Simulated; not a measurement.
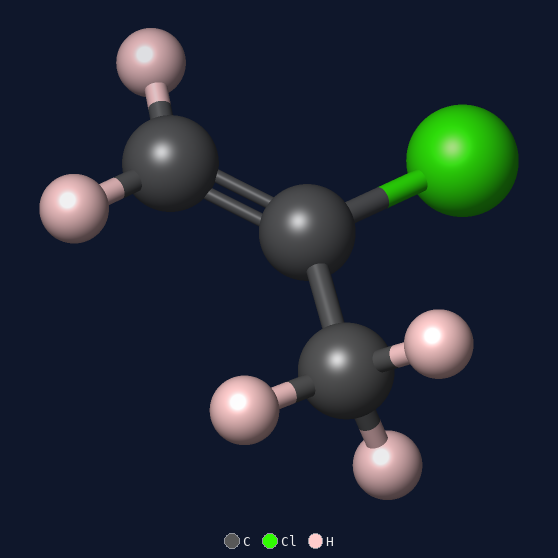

Starting geometry of the run.

Input file:

```yaml
crystal:
  periodic: [false, false, false]
  atoms:
    - {symbol: C, position_ang: [-0.221748, 1.297078, -0.475943]}
    - {symbol: C, position_ang: [-0.180831, -0.024776, -0.429219]}
    - {symbol: C, position_ang: [0.333279, -0.852168, 0.693424]}
    - {symbol: Cl, position_ang: [-0.767903, -0.957003, -1.775297]}
    - {symbol: H, position_ang: [-0.612281, 1.829563, -1.332269]}
    - {symbol: H, position_ang: [0.145188, 1.872909, 0.365224]}
    - {symbol: H, position_ang: [-0.449824, -1.512193, 1.074868]}
    - {symbol: H, position_ang: [1.157498, -1.486487, 0.357710]}
    - {symbol: H, position_ang: [0.684921, -0.213224, 1.504403]}
basis:
  gaussian: {orbitals: "6-31G*"}
magnetization: {spin_polarized: true, initial_magnetization: 0}
hamiltonian: {xc: {name: revPBE}, dispersion: d3bjatm}
md: {timestep: 2 fs, n_steps: 50, ensemble: nvt_nose_hoover, temperature: 1000, initial_velocities: maxwell_boltzmann, seed: 929}
```

It was started with:

```sh
dft run in.yaml --threads 4 --pin off --events-out ev --progress --plain --max-ram 10444MiB
```

Output (its end):

```
mean field -15710.45681705 eV, -577.3486390963 hartree, gradient 2.4e-5 eV, S^2 0.000000; 1 other end points of the search recorded, 0 dependent functions left out
the calculation of the forces begins
reference -15710.45684427 eV, -577.3486400968 hartree; 20, 20 occupied and 54, 54 virtual orbitals, 944 factors
md step    50: t =   100.00 fs  T =   872.4 K  F+E_penalty+E_count = -15710.91644990 eV  E_kin = 0.789324 eV  conserved = -15710.38805318 eV  (31 SCF iters, 5 dispersion substeps)
Total energy: -15710.91647712 eV, -577.3655312924 hartree
Atom 0 at    -0.259534     1.333221    -0.496159 Å, force     1.609825    -3.122521     2.354821 eV/Å
Atom 1 at    -0.113634    -0.010165    -0.427043 Å, force    -0.115574     0.123751     0.213258 eV/Å
Atom 2 at     0.328951    -0.893393     0.711935 Å, force     2.050983     0.817072     2.424941 eV/Å
Atom 3 at    -0.773718    -0.952365    -1.783372 Å, force     0.049181    -0.213948    -0.114744 eV/Å
Atom 4 at    -0.706241     1.719054    -1.305439 Å, force    -1.684319     1.885107    -3.163963 eV/Å
Atom 5 at     0.104662     1.935418     0.292191 Å, force     0.404893     0.871165     0.993806 eV/Å
Atom 6 at    -0.536348    -1.463732     1.077323 Å, force    -0.204483     0.138619     0.304190 eV/Å
Atom 7 at     1.099596    -1.689695     0.517821 Å, force    -0.399208     0.606623    -0.634316 eV/Å
Atom 8 at     0.869452    -0.287136     1.666419 Å, force    -1.711296    -1.105868    -2.377993 eV/Å
Dipole moment:     0.115234     0.105235     0.312472 e Å
```

The calculation finished and met its thresholds.

A run of the calculation behind this (9 atoms in its input) took 41 s (wall time) on 4 threads of Arm Neoverse V2. The host was shared, so the time is rough. The program was a development build.
